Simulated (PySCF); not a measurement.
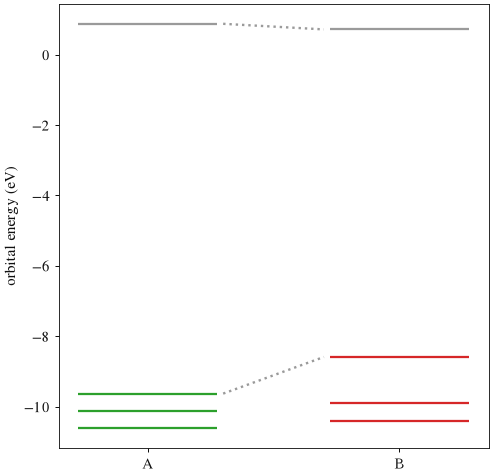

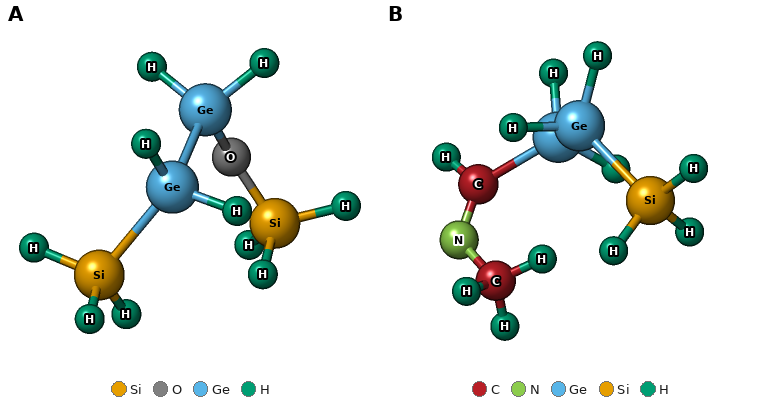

Related molecules: A is Ge₂Si₂H₁₀O, SMILES [SiH3][O][GeH2][GeH2][SiH3], singlet; B is C₂H₁₁Ge₂NSi, SMILES C/N=[CH]\[GeH2][GeH2][SiH3], singlet. Frontier orbital energies, ωB97X-D/def2-SVPD, PySCF 2.14.0, at a GFN2-xTB geometry (no frequency check); drawn are at most three filled levels and, in grey, the LUMO with any level within 0.03 eV of it; dotted lines join the HOMOs and the LUMOs.

Q: What does the change do to the frontier levels?

A: From A to B the HOMO rises by 1.04 eV and the LUMO falls by 0.16 eV, so the separation goes from 10.51 to 9.31 eV.

Caveats, for all or some of the runs: empty levels above zero depend strongly on the basis; one conformer of a flexible molecule; the tight-binding geometry is rougher than a DFT one and adds to the error.

Of two timed runs behind this (TDDFT wB97X-D/def2-SVPD; inputs of 15 to 17 atoms), the shorter needed 77 s of wall time and the longer 1.7 min, on one thread of Arm Neoverse V1. The hosts were shared, so the times are rough.
